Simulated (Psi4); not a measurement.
**CH5AlO2 (SMILES C[Al](O)O): a chain of runs**

Wanted: a structure relaxation (BP86/def2-SVP), then the harmonic vibrations of CH5AlO2. The job is set up through a Python script.

The calculation is run with Psi4 1.11.

## (1) The structure to begin with

CH5AlO2: 9 atoms, total charge 0, spin state singlet. SMILES: `C[Al](O)O`. Geometry: relaxed at PBE0-D4/def2-TZVP. This is one conformer, not always the lowest. The run starts from this shape.

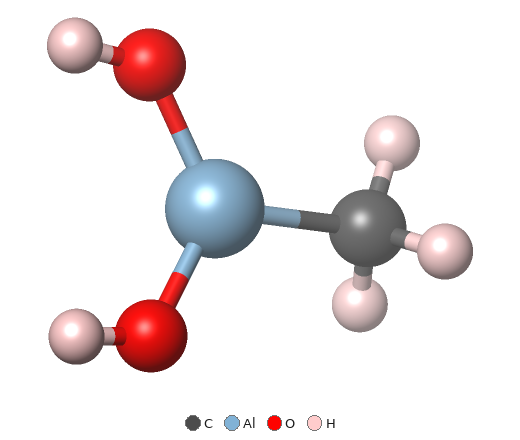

Viewed from a chosen angle; carbon dark grey, aluminium light blue, oxygen red, hydrogen pink.

## (2) A geometry optimisation at BP86/def2-SVP (density fitting) (run 1)

calc.py reads:

```python
import psi4

psi4.set_memory('1600 MB')
psi4.set_num_threads(1)
psi4.set_output_file('run.log', False)

mol = psi4.geometry("""
C
Al 1 1.9334
O 2 1.697645 1 118.62451
O 2 1.69786 3 122.31375 1 -179.86856
H 1 1.093231 2 111.09246 3 50.69884
H 1 1.091765 5 108.41267 2 -123.03645
H 1 1.093932 6 107.91429 5 115.273
H 3 0.954455 2 125.58357 4 -0.37238
H 4 0.954573 2 125.38682 3 0.31744
units angstrom
""")

psi4.set_options({
    'reference': 'rks',
    'geom_maxiter': 60,
})

e_tot = psi4.optimize("bp86/def2-SVP", molecule=mol)
print('E =', round(e_tot, 9))
mol.save_xyz_file('final.xyz', False)
```

Started as:

```sh
$ python calc.py
```

run.log (excerpt; [...] marks lines left out):

```text
[...]
  Running in c1 symmetry.
[...]
  Nuclear repulsion =  158.332905006524697
[...]
  Multiplicity = 1
[...]
  Nalpha       = 20
  Nbeta        = 20
[...]
    Number of basis functions: 85
[...]
   @DF-RKS iter   0:  -433.90189738688866   -4.33902e+02   4.60481e-05
[...]
   @DF-RKS iter   7:  -433.90251411974754    1.13687e-13   7.41650e-09 DIIS
[...]
    Orbital Energies [Eh]
    ---------------------
    Doubly Occupied:
       1A    -55.409313     2A    -18.755631     3A    -18.755357
       4A     -9.889244     5A     -3.925719     6A     -2.535897
       7A     -2.530442     8A     -2.527632     9A     -0.861811
      10A     -0.853849    11A     -0.597919    12A     -0.446119
      13A     -0.426802    14A     -0.342929    15A     -0.340216
      16A     -0.298221    17A     -0.270311    18A     -0.264485
      19A     -0.256164    20A     -0.250432
[...]
  @DF-RKS Final Energy:  -433.90251411974754
   => Energetics <=
    Nuclear Repulsion Energy =            156.2666352370487175
    One-Electron Energy =                -910.4124870310887445
    Two-Electron Energy =                 363.4395739432414985
    DFT Exchange-Correlation Energy =     -43.1962362689489865
    Empirical Dispersion Energy =           0.0000000000000000
    VV10 Nonlocal Energy =                  0.0000000000000000
    Total Energy =                       -433.9025141197475364
[...]
 Multipole Moments:
 ------------------------------------------------------------------------------------
     Multipole            Electronic (a.u.)      Nuclear  (a.u.)        Total (a.u.)
 ------------------------------------------------------------------------------------
 L = 1.  Multiply by 2.5417464519 to convert [e a0] to [Debye]
 Dipole X            :         -0.0169686            0.0301478            0.0131792
 Dipole Y            :          0.0239698           -0.0348260           -0.0108563
 Dipole Z            :          3.9917263           -3.2304308            0.7612956
 Magnitude           :                                                    0.7614870
[...]
    Final optimized geometry and variables:
    Molecular point group: c1
    Full point group: C1
    Geometry (in Angstrom), charge = 0, multiplicity = 1:
    C
    AL            1    1.948694
    O             2    1.722382      1  118.163035
    O             2    1.722440      3  123.321811      1 -179.803561
    H             1    1.110598      2  111.135376      3   50.618994
    H             1    1.109146      5  108.344947      2 -123.298191
    H             1    1.111362      6  107.855700      5  115.267789
    H             3    0.969494      2  125.990913      4   -0.399621
    H             4    0.969610      2  125.848832      3    0.364357
 0.000120  -0.000040   0.000043  -0.000095   0.000158  -0.000001   0.000081
[...]
```

Standard output:

```text
Optimizer: Optimization complete!
E = -433.90251412
```

It took 20 s on 1 thread of AMD EPYC 9R45 (Zen 5), shared host; peak memory 0.64 GiB.

The path in brief:

| step | energy from the first frame kept (eV) | largest force (eV/Å) |
| --- | --- | --- |
| 0 | 0.0000 | 0.8013 |
| 1 | -0.0459 | 0.1110 |
| 2 | -0.0465 | 0.0359 |
| 3 | -0.0466 | 0.0222 |
| 4 | -0.0466 | 0.0072 |

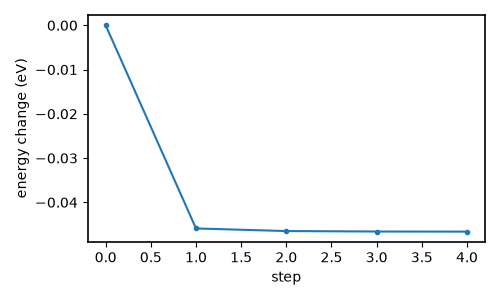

Energy along the run.

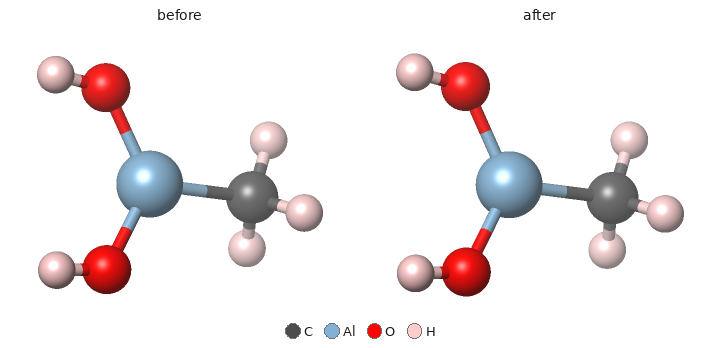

Before and after, at one scale.

After the run. Bond lengths: C1–Al2 1.949 Å, Al2–O3 1.722 Å, Al2–O4 1.722 Å, C1–H5 1.111 Å, C1–H6 1.109 Å, C1–H7 1.111 Å, O3–H8 0.969 Å, O4–H9 0.970 Å. Some angles: C1–Al2–O3 118.2°, C1–Al2–O4 118.5°, O3–Al2–O4 123.3°, Al2–C1–H5 111.1°, Al2–C1–H6 111.9°, Al2–C1–H7 110.6°, Al2–O3–H8 126.0°, Al2–O4–H9 125.8°, H5–C1–H6 108.3°, H5–C1–H7 106.8°.

## (3) Vibrational wavenumbers at BP86/def2-SVP (density fitting) (run 2)

ch5alo2.py reads:

```python
import psi4

psi4.set_memory('1600 MB')
psi4.set_num_threads(1)
psi4.set_output_file('run.log', False)

m = psi4.geometry("""
C     -0.025455     1.118059    -1.042433
Al    -0.001446    -0.305846     0.287727
O      0.975609    -1.690286    -0.020965
O     -0.951381    -0.116657     1.712027
H     -0.229057     0.714866    -2.057031
H     -0.791666     1.886124    -0.811778
H      0.962087     1.625574    -1.090549
H      1.077837    -2.457204     0.563248
H     -1.012106    -0.751323     2.442544
""")

psi4.set_options({
    'basis': 'def2-SVP',
    't': 700.0,
    'rotational_symmetry_number': 1,
})

energy_value = psi4.frequency("bp86", molecule=m)
print(f'total energy {energy_value:.8f} hartree = {energy_value * 27.211386:.5f} eV')
for k, v in sorted(psi4.core.scalar_variables().items()):
    print(f'{k:45s} {v:18.10f}')
```

Started as:

```sh
$ python ch5alo2.py
```

run.log (excerpt; [...] marks lines left out):

```text
[...]
  Running in c1 symmetry.
[...]
  Nuclear repulsion =  156.274489793318480
[...]
  Multiplicity = 1
[...]
  Nalpha       = 20
  Nbeta        = 20
[...]
    Number of basis functions: 85
[...]
   @DF-RKS iter   1:  -433.14950003379380   -8.89358e-02   1.54850e-02 DIIS/ADIIS
[...]
   @DF-RKS iter  12:  -433.90251110445166   -4.83169e-12   1.63907e-09 DIIS
[...]
  @DF-RKS Final Energy:  -433.90251110445166
   => Energetics <=
    Nuclear Repulsion Energy =            156.2707090261692997
    One-Electron Energy =                -910.4197569733984210
    Two-Electron Energy =                 363.4429344041885770
    DFT Exchange-Correlation Energy =     -43.1963975614111959
    Empirical Dispersion Energy =           0.0000000000000000
    VV10 Nonlocal Energy =                  0.0000000000000000
    Total Energy =                       -433.9025111044516620
[...]
  -Total Gradient:
     Atom            X                  Y                   Z
    ------   -----------------  -----------------  -----------------
       1        0.000006123617     0.000044018369    -0.000018412422
       2        0.000021804524     0.000021685998    -0.000078000479
       3       -0.000163559867     0.000867620594    -0.000572951307
       4       -0.000111610005    -0.000889184717     0.001089229165
       5       -0.000006386670     0.000041461240     0.000002214013
       6        0.000018777212     0.000019278617    -0.000043060274
       7       -0.000034870058     0.000021332802    -0.000030175592
       8        0.000124482675    -0.000784639627     0.000563116276
       9        0.000065599963     0.001012848863    -0.001132996249
[...]
  ==> Harmonic Vibrational Analysis <==
[...]
  Freq [cm^-1]                 21.7167i            182.3312            224.4142
[...]
  IR activ [km/mol]             0.6878              0.0140              7.6176
[...]
  Freq [cm^-1]                 235.2060            268.9903            352.8131
[...]
  IR activ [km/mol]            26.9143              0.5767             273.5144
[...]
  Freq [cm^-1]                 650.7635            680.8637            820.4982
[...]
  IR activ [km/mol]            34.7874             47.0864             129.5853
[...]
  Freq [cm^-1]                 893.5588           1170.9376           1383.6115
[...]
  Freq [cm^-1]                1385.1207           2961.1610           3049.2450
[...]
  Freq [cm^-1]                3068.8279           3813.0963           3816.2686
[...]
```

Standard output:

```text
Warning: thermodynamics relations excluded imaginary frequencies: ['21.7167i']
Warning: used thermodynamics relations inappropriate for low-frequency modes: ['182.3312' '224.4142' '235.2060' '268.9903' '352.8131' '493.6476'
 '575.3839' '584.6798']
total energy -433.90251412 hartree = -11807.08880 eV
CURRENT ENERGY                                   -433.9025141201
CURRENT REFERENCE ENERGY                         -433.9025141201
DD SOLVATION ENERGY                                 0.0000000000
DFT FUNCTIONAL TOTAL ENERGY                      -433.9025141201
DFT TOTAL ENERGY                                 -433.9025141201
DFT VV10 ENERGY                                     0.0000000000
DFT XC ENERGY                                     -43.1962359427
ENTHALPY                                         -433.8158776463
ENTHALPY CORRECTION                                 0.0866364738
FINDIF NUMBER                                      49.0000000000
GIBBS FREE ENERGY                                -433.9280219665
GIBBS FREE ENERGY CORRECTION                       -0.0255078463
GRID ELECTRONS ALPHA                               19.9999809797
GRID ELECTRONS BETA                                19.9999809797
GRID ELECTRONS TOTAL                               39.9999619594
NUCLEAR REPULSION ENERGY                          156.2666260536
ONE-ELECTRON ENERGY                              -910.4124684079
PCM POLARIZATION ENERGY                             0.0000000000
PE ENERGY                                           0.0000000000
SCF ITERATION ENERGY                             -433.9025141201
SCF ITERATIONS                                     12.0000000000
SCF TOTAL ENERGY                                 -433.9025141201
THERMAL ENERGY                                   -433.8180944137
THERMAL ENERGY CORRECTION                           0.0844197065
TWO-ELECTRON ENERGY                               363.4395641769
ZERO K ENTHALPY                                  -433.8418888472
ZPVE                                                0.0606252729
```

Run time: 3.5 min. Hardware: 1 thread of AMD EPYC 9R45 (Zen 5), shared host; peak memory 0.64 GiB.

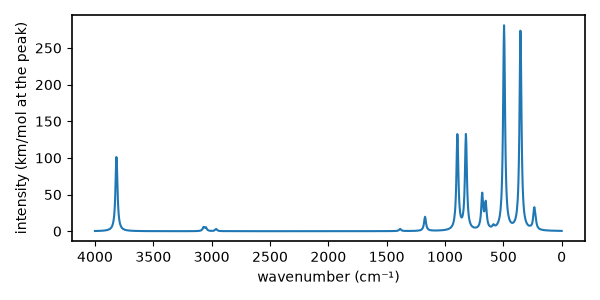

Harmonic infrared spectrum, unscaled, lines broadened by 10 cm⁻¹.

## (4) Outcome

| quantity | value |
| --- | --- |
| run 1, BP86/def2-SVP: total energy at the end | -433.90251 Eh |
| run 1, BP86/def2-SVP: dipole moment | 1.94 D |
| run 1, BP86/def2-SVP: HOMO energy | -6.81 eV |
| run 1, BP86/def2-SVP: LUMO energy | -0.67 eV |
| run 1, BP86/def2-SVP: HOMO–LUMO gap | 6.14 eV |
| run 2, BP86/def2-SVP: lowest harmonic wavenumber | 22i cm⁻¹ (imaginary) |
| run 2, BP86/def2-SVP: highest harmonic wavenumber | 3816 cm⁻¹ |

What this shows: The optimisation (run 1, BP86/def2-SVP) took 5 steps and changed the energy by -0.047 eV. 1 mode is imaginary (lowest 22i cm⁻¹); so small a value may be numerical noise or a very soft motion.
